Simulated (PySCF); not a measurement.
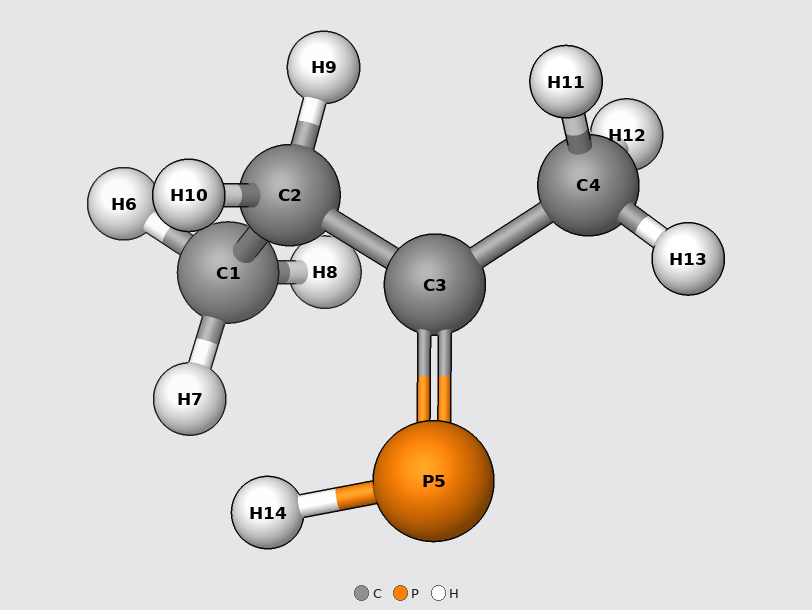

Geometry: a distorted geometry made from a computed GFN2-xTB structure, not a minimum. Properties computed with B3LYP/pcJ-1 indirect spin-spin coupling, non-relativistic, gas phase (PySCF 2.14.0). Isotopes: 13C, 1H, 31P.

Give the spin–spin coupling constants of these pairs, with the number of bonds between them: C3/P5, P5/H14, C2/P5, C4/P5, C1/P5, P5/H12, P5/H10, P5/H13, P5/H11, P5/H9.

```csv
pair,bonds apart,J (Hz)
"C3, P5",1,−41.0
"P5, H14",1,120.6
"C2, P5",2,−17.7
"C4, P5",2,47.1
"C1, P5",3,5.8
"P5, H12",3,27.2
"P5, H10",3,13.7
"P5, H13",3,14.4
"P5, H11",3,25.9
"P5, H9",3,3.6
```

Timing: the B3LYP/pcJ-1 indirect spin-spin coupling run behind this (14 atoms in its input) took 81 s of wall time on one thread (processor not recorded).
